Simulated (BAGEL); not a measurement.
# C4H7N (isobutyronitrile): RI-MP2/6-31G(d) (density fitting with cc-pvqz-jkfit, spherical functions)

Aim: the energy change on altering one bond length of C4H7N (isobutyronitrile) at RI-MP2/6-31G* (density fitting with cc-pvqz-jkfit, spherical functions), from 2 runs. 

The calculation is run with BAGEL 1.2.2.

2 further runs of the same task are left out: 2 set aside as unsound or not needed. Runs told in other sessions of the task aren't counted.

## (1) The molecule

C4H7N has 12 atoms, charge 0, and is taken as a singlet. As SMILES, `CC(C)C#N`. The shape is that of a PBE0-D4/def2-TZVP optimisation.

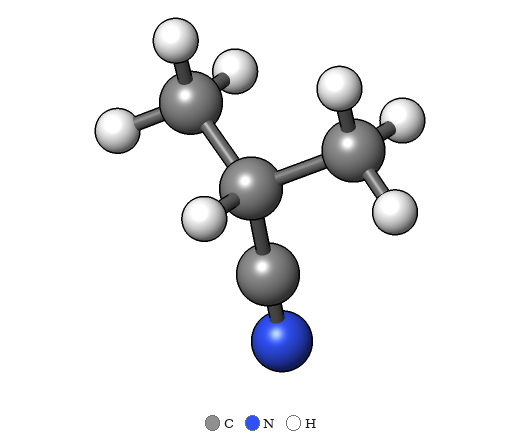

The structure, seen from a chosen angle (carbon grey, nitrogen blue, hydrogen white).

## (2) The energy at RI-MP2/6-31G(d) (density fitting with cc-pvqz-jkfit, spherical functions)

input.json reads:

```json
{ "bagel" : [

{
  "title" : "molecule",
  "basis" : "6-31gs.json",
  "df_basis" : "cc-pvqz-jkfit",
  "angstrom" : "true",
  "geometry" : [
    { "atom" : "C", "xyz" : [      -1.266550,      -0.393560,       0.277510 ] },
    { "atom" : "C", "xyz" : [       0.045760,       0.387360,       0.235260 ] },
    { "atom" : "C", "xyz" : [       1.251110,      -0.520360,      -0.003190 ] },
    { "atom" : "C", "xyz" : [      -0.015850,       1.428360,      -0.787160 ] },
    { "atom" : "N", "xyz" : [      -0.066070,       2.237360,      -1.602820 ] },
    { "atom" : "H", "xyz" : [      -2.115730,       0.265430,       0.461890 ] },
    { "atom" : "H", "xyz" : [      -1.435360,      -0.912620,      -0.667970 ] },
    { "atom" : "H", "xyz" : [      -1.224440,      -1.137380,       1.075430 ] },
    { "atom" : "H", "xyz" : [       0.178560,       0.904570,       1.192390 ] },
    { "atom" : "H", "xyz" : [       2.181120,       0.049080,      -0.017330 ] },
    { "atom" : "H", "xyz" : [       1.155640,      -1.043240,      -0.956770 ] },
    { "atom" : "H", "xyz" : [       1.311810,      -1.265000,       0.792760 ] }
  ]
},

{
  "title" : "hf"
},

{
  "title" : "mp2",
  "ncore" : 5
}

]}
```

The basis set 6-31G* is read from a file made from the Basis Set Exchange's data (not shown).

On the command line:

```
$ BAGEL_NUM_THREADS=1 BAGEL input.json > input.out
```

Standard output:

```text
* using 1 threads per process

  ===============================================================
  ===============================================================

  *** Geometry ***

  { "atom" : "C", "xyz" : [     -2.393433,     -0.743721,      0.524418 ] },
  { "atom" : "C", "xyz" : [      0.086474,      0.732004,      0.444577 ] },
  { "atom" : "C", "xyz" : [      2.364255,     -0.983338,     -0.006028 ] },
  { "atom" : "C", "xyz" : [     -0.029952,      2.699209,     -1.487517 ] },
  { "atom" : "N", "xyz" : [     -0.124854,      4.227998,     -3.028891 ] },
  { "atom" : "H", "xyz" : [     -3.998150,      0.501590,      0.872846 ] },
  { "atom" : "H", "xyz" : [     -2.712437,     -1.724602,     -1.262280 ] },
  { "atom" : "H", "xyz" : [     -2.313856,     -2.149337,      2.032268 ] },
  { "atom" : "H", "xyz" : [      0.337429,      1.709390,      2.253291 ] },
  { "atom" : "H", "xyz" : [      4.121719,      0.092748,     -0.032749 ] },
  { "atom" : "H", "xyz" : [      2.183843,     -1.971438,     -1.808033 ] },
  { "atom" : "H", "xyz" : [      2.478962,     -2.390504,      1.498099 ] },

  Number of auxiliary basis functions:      887

  Since a DF basis is specified, we compute 2- and 3-index integrals:
    o Being stored without compression. Storage requirement is 0.050 GB

  Number of basis functions:       84
  Number of electrons      :       38

    * METHOD: MOLECULE                             1.00

  *** RHF ***

  === Nuclear Repulsion ===
   159.7874946784

      * DIIS with orbital gradients will be used.

  === RHF iteration (6-31gs.json) ===
      0       -209.77656138          0.01957314           0.18
      1       -209.89683300          0.01540091           0.17
      2       -209.99152271          0.00258160           0.17
      3       -209.99541542          0.00078428           0.17
      4       -209.99577557          0.00014247           0.17
      5       -209.99579383          0.00005486           0.17
      6       -209.99579585          0.00001833           0.17
      7       -209.99579612          0.00000339           0.17
      8       -209.99579613          0.00000155           0.17
      9       -209.99579613          0.00000070           0.16
     10       -209.99579613          0.00000032           0.17
     11       -209.99579613          0.00000016           0.17
     12       -209.99579613          0.00000004           0.17
     13       -209.99579613          0.00000001           0.18
     14       -209.99579613          0.00000000           0.18
    * SCF iteration converged.

    * Permanent dipole moment:
           (   -0.064286,     1.204836,    -1.120479) a.u.

    * METHOD: HF                                   2.92

  *** RHF ***

  === Nuclear Repulsion ===
   159.7874946784

      * DIIS with orbital gradients will be used.

  === RHF iteration (6-31gs.json) ===
      0       -209.99579613          0.00000000           0.18
    * SCF iteration converged.

    * Permanent dipole moment:
           (   -0.064286,     1.204836,    -1.120479) a.u.

  === DF-MP2 calculation ===

    * freezing 5 orbitals
    * 3-index integral transformation done
    * assembly done

      MP2 correlation energy:   -0.6651415355      0.14

      MP2 total energy:       -210.6609376670

    * METHOD: MP2                                  0.53

  ===============================================================
```

Wall time 4.8 s (1 thread of Arm Neoverse V1, shared host); peak memory 0.18 GiB.

## (3) The distorted shape at the same level

calc.json reads:

```json
{ "bagel" : [

{
  "title" : "molecule",
  "basis" : "6-31gs.json",
  "df_basis" : "cc-pvqz-jkfit",
  "angstrom" : true,
  "geometry" : [
    { "atom" : "C", "xyz" : [   -1.217260,   -1.226394,    1.095480 ] },
    { "atom" : "C", "xyz" : [    0.095050,   -0.445474,    1.053230 ] },
    { "atom" : "C", "xyz" : [    1.300400,   -1.353194,    0.814780 ] },
    { "atom" : "C", "xyz" : [   -0.015850,    1.428360,   -0.787160 ] },
    { "atom" : "N", "xyz" : [   -0.066070,    2.237360,   -1.602820 ] },
    { "atom" : "H", "xyz" : [   -2.066440,   -0.567404,    1.279860 ] },
    { "atom" : "H", "xyz" : [   -1.386070,   -1.745454,    0.150000 ] },
    { "atom" : "H", "xyz" : [   -1.175150,   -1.970214,    1.893400 ] },
    { "atom" : "H", "xyz" : [    0.227850,    0.071736,    2.010360 ] },
    { "atom" : "H", "xyz" : [    2.230410,   -0.783754,    0.800640 ] },
    { "atom" : "H", "xyz" : [    1.204930,   -1.876074,   -0.138800 ] },
    { "atom" : "H", "xyz" : [    1.361100,   -2.097834,    1.610730 ] }
  ]
},
{
  "title" : "hf"
},
{
  "title" : "mp2",
  "ncore" : 5
}

]}
```

The basis set 6-31G* is read from a file made from the Basis Set Exchange's data (not shown).

On the command line:

```
$ BAGEL_NUM_THREADS=1 BAGEL calc.json > calc.out
```

Standard output:

```text
* using 1 threads per process

  ===============================================================
  ===============================================================

  *** Geometry ***

  { "atom" : "C", "xyz" : [     -2.300288,     -2.317549,      2.070157 ] },
  { "atom" : "C", "xyz" : [      0.179618,     -0.841824,      1.990316 ] },
  { "atom" : "C", "xyz" : [      2.457400,     -2.557166,      1.539711 ] },
  { "atom" : "C", "xyz" : [     -0.029952,      2.699209,     -1.487517 ] },
  { "atom" : "N", "xyz" : [     -0.124854,      4.227998,     -3.028891 ] },
  { "atom" : "H", "xyz" : [     -3.905006,     -1.072238,      2.418585 ] },
  { "atom" : "H", "xyz" : [     -2.619293,     -3.298430,      0.283459 ] },
  { "atom" : "H", "xyz" : [     -2.220712,     -3.723165,      3.578007 ] },
  { "atom" : "H", "xyz" : [      0.430574,      0.135561,      3.799030 ] },
  { "atom" : "H", "xyz" : [      4.214864,     -1.481080,      1.512990 ] },
  { "atom" : "H", "xyz" : [      2.276988,     -3.545266,     -0.262294 ] },
  { "atom" : "H", "xyz" : [      2.572106,     -3.964332,      3.043839 ] },

  Number of auxiliary basis functions:      887

  Since a DF basis is specified, we compute 2- and 3-index integrals:
    o Being stored without compression. Storage requirement is 0.050 GB

  Number of basis functions:       84
  Number of electrons      :       38

    * METHOD: MOLECULE                             1.01

  *** RHF ***

  === Nuclear Repulsion ===
   140.0822823195

      * DIIS with orbital gradients will be used.

  === RHF iteration (6-31gs.json) ===
      0       -209.56513356          0.02046032           0.19
      1       -209.66792294          0.01817843           0.18
      2       -209.82041033          0.00323577           0.19
      3       -209.82830050          0.00094762           0.18
      4       -209.82925216          0.00027205           0.18
      5       -209.82934856          0.00011933           0.18
      6       -209.82935795          0.00004205           0.18
      7       -209.82935992          0.00001113           0.18
      8       -209.82936007          0.00000424           0.18
      9       -209.82936009          0.00000237           0.18
     10       -209.82936010          0.00000099           0.19
     11       -209.82936010          0.00000035           0.18
     12       -209.82936010          0.00000012           0.18
     13       -209.82936010          0.00000005           0.19
     14       -209.82936010          0.00000002           0.18
     15       -209.82936010          0.00000001           0.18
    * SCF iteration converged.

    * Permanent dipole moment:
           (   -0.143315,     2.980412,    -2.630755) a.u.

    * METHOD: HF                                   3.28

  *** RHF ***

  === Nuclear Repulsion ===
   140.0822823195

      * DIIS with orbital gradients will be used.

  === RHF iteration (6-31gs.json) ===
      0       -209.82936010          0.00000000           0.20
    * SCF iteration converged.

    * Permanent dipole moment:
           (   -0.143315,     2.980411,    -2.630755) a.u.

  === DF-MP2 calculation ===

    * freezing 5 orbitals
    * 3-index integral transformation done
    * assembly done

      MP2 correlation energy:   -0.6630410540      0.15

      MP2 total energy:       -210.4924011565

    * METHOD: MP2                                  0.56

  ===============================================================
```

Wall time 5.1 s (1 thread of Arm Neoverse V1, shared host); peak memory 0.18 GiB.

## (4) Outcome

Level: RI-MP2/6-31G* (density fitting with cc-pvqz-jkfit, spherical functions), 5 core orbitals frozen.

| quantity | value |
| --- | --- |
| first shape: total energy | -210.66094 Eh |
| first shape: correlation energy (5 core orbitals frozen) | -665.1 mEh |
| distorted shape: total energy | -210.49240 Eh |
| distorted shape: correlation energy (5 core orbitals frozen) | -663.0 mEh |
| energy change with the C2–C4 bond stretched from 1.460 to 2.629 Å | 4.586 eV |

In words: One bond (distorted shape) is far stretched, which a spin-restricted single reference describes badly; perturbation theory on it can break down and give far too much correlation. With the C2–C4 bond stretched from 1.460 to 2.629 Å the energy rises by 4.59 eV (442 kJ/mol). The first shape isn't relaxed at this level, so the change isn't measured from a minimum. A restricted reference can't describe the breaking bond well at this length.
